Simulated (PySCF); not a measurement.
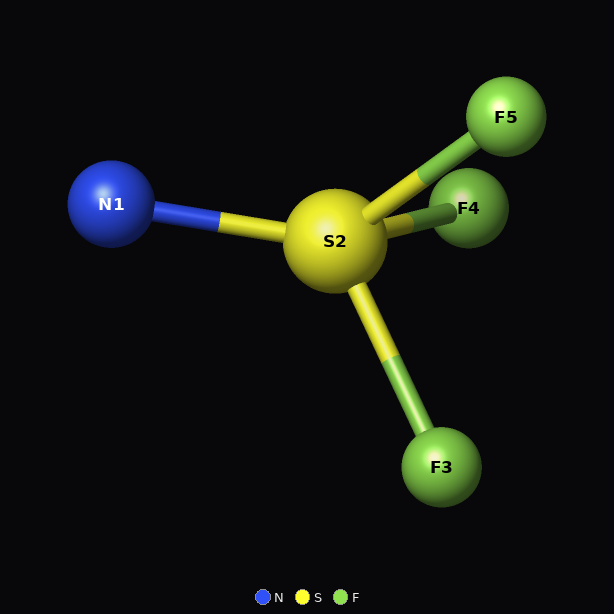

Computed geometry: PBE0-D3(BJ)/def2-SVP optimisation. No frequency run is at hand to confirm it as a minimum. Method: delta-SCF UKS SCAN, cc-pCVTZ on the ionised atom, pcseg-1 elsewhere, spin-free X2C (PySCF 2.14.0).

Give the core-electron binding energies (to vacuum; p and d levels without spin–orbit splitting) of N1 1s, S2 1s, S2 2p, F3 1s.

| atom | level | binding energy (eV) |
| --- | --- | --- |
| N1 | 1s | 406.6 |
| S2 | 1s | 2484.9 |
| S2 | 2p | 177.6 |
| F3 | 1s | 694.8 |

Timing: the PySCF run behind this (5 atoms in its input) took 6.4 s of wall time on one thread of Intel Xeon 6975P-C, with a peak memory of 0.47 GiB. The host was shared, so the time is rough.
